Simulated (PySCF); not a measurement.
## Run report: C2H7BO3Si, EPR calculation

System: C2H7BO3Si, multiplicity 3, SMILES OB(O)O[C]C[SiH3].
Method: UKS BHandHLYP, IGLO-III on B C O Si, pcH-1 on H, non-relativistic, mean-field spin-orbit, GIAO (PySCF 2.14.0).

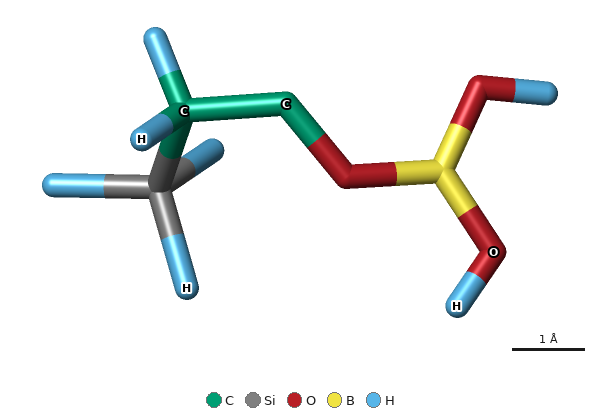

The input geometry (stick view, seen at a tilt). Bond lengths as drawn: B–O 1.35 to 1.38 Å, C–C 1.47 Å, C–H 1.10 to 1.11 Å, C–O 1.34 Å, C–Si 1.90 Å, H–O 0.96 Å and H–Si 1.49 to 1.50 Å.

## Input file
```
{"job": {"kind": "epr", "xc": "BHandHLYP"}, "charge": 0, "multiplicity": 3}
C      1.011597    -0.440922     0.403744
C      1.291073    -0.804374    -0.991782
Si    -0.221570    -0.576395    -2.126153
O      0.330929     0.646999     0.777330
B     -0.470981     0.737348     1.898952
O     -0.645596    -0.336044     2.702651
O     -1.071126     1.928842     2.164031
H      2.139203    -0.230243    -1.424822
H      1.588123    -1.865395    -1.038778
H      0.098132    -1.064281    -3.503804
H     -1.383373    -1.345593    -1.587411
H     -0.596925     0.867093    -2.210579
H     -1.225101    -0.130979     3.442852
H     -0.849739     2.597521     1.508310
```

The first line tells a small driver script what to run in PySCF; the rest is the geometry in Å.

Launch command:
```bash
OMP_NUM_THREADS=1 python <driver script> task.json out
```

## The program's output
```
UKS, coarse grid
  cycle   1  E = -620.28180287  |g| = 6.43e-01
  cycle   2  E = -620.29522745  |g| = 6.71e-01
  cycle   3  E = -620.44106813  |g| = 4.85e-02
  cycle   4  E = -620.44295263  |g| = 1.88e-02
  cycle   5  E = -620.44326527  |g| = 1.05e-02
  cycle   6  E = -620.44334078  |g| = 4.01e-03
  cycle   7  E = -620.44335358  |g| = 1.70e-03
  cycle   8  E = -620.44335636  |g| = 4.88e-04
UKS, final grid
  cycle   1  E = -620.44333652  |g| = 4.26e-04
  cycle   2  E = -620.44333654  |g| = 4.39e-04
  cycle   3  E = -620.44333661  |g| = 6.44e-05
  cycle   4  E = -620.44333661  |g| = 4.55e-05
  cycle   5  E = -620.44333662  |g| = 6.43e-06
E = -620.44333662 Eh   <S^2> = 2.0076 (exact 2.0000)
g shifts (ppm)      1          2          3
  rmc          -182       -182       -182
  gc             28         13        -14
  oz_so        -183        538        653
  total        -337        369        458
hyperfine (MHz)  atom isotope    a_iso     a_fc   dipolar eigenvalues
    0   13C     349.13     349.27    -74.67     17.92     56.76
    1   13C      17.13      17.13     -6.18     -5.20     11.38
    2  29Si     -46.42     -46.49     -8.91      4.25      4.67
    3   17O     -14.99     -15.03    -12.51     -5.66     18.17
    4   11B       9.09       9.09     -2.72     -1.01      3.72
    5   17O       0.42       0.42     -0.56      0.07      0.49
    6   17O      -1.09      -1.09     -1.23      0.44      0.78
    7    1H      76.81      76.81     -5.40     -3.40      8.81
    8    1H      22.75      22.75     -6.10     -5.69     11.79
    9    1H       8.32       8.32     -1.43     -0.89      2.32
   10    1H      -1.49      -1.49     -2.22     -1.58      3.80
   11    1H      -0.25      -0.25     -1.92     -1.30      3.22
   12    1H      -0.84      -0.84     -1.65     -1.39      3.04
   13    1H      -0.39      -0.39     -1.86     -1.36      3.22
zero-field splitting (cm-1)  D = 0.2694  E = 0.0731  (spin-spin 0.6421, spin-orbit -0.8248)
```

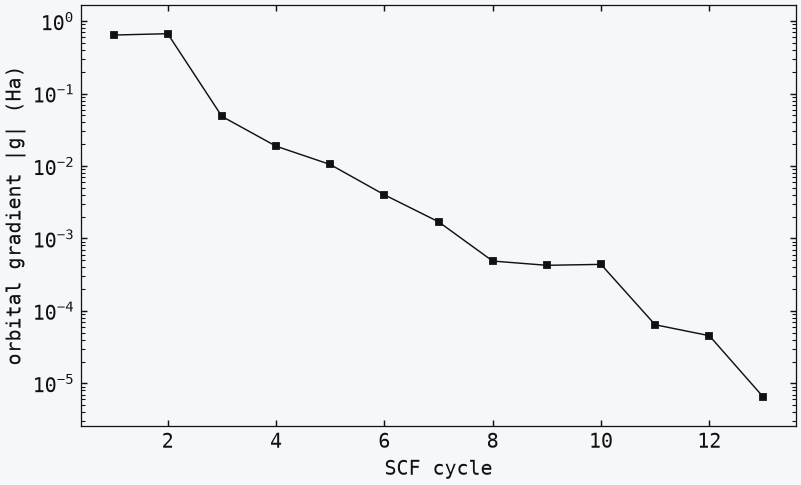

Convergence of the self-consistent field: orbital gradient |g| against the SCF cycle. All cycles printed in the log are drawn one after another.

## Key numbers

- outcome: converged
- total energy: −620.443337 hartree
- ⟨S²⟩: 2.008
- isotropic g: 2.0025
- hardware: 1 CPU thread, shared host
- wall time: 2.3 min
- peak memory: 1.3 GiB

Hardware: one thread of Arm Neoverse V1. The machine was shared with other jobs.
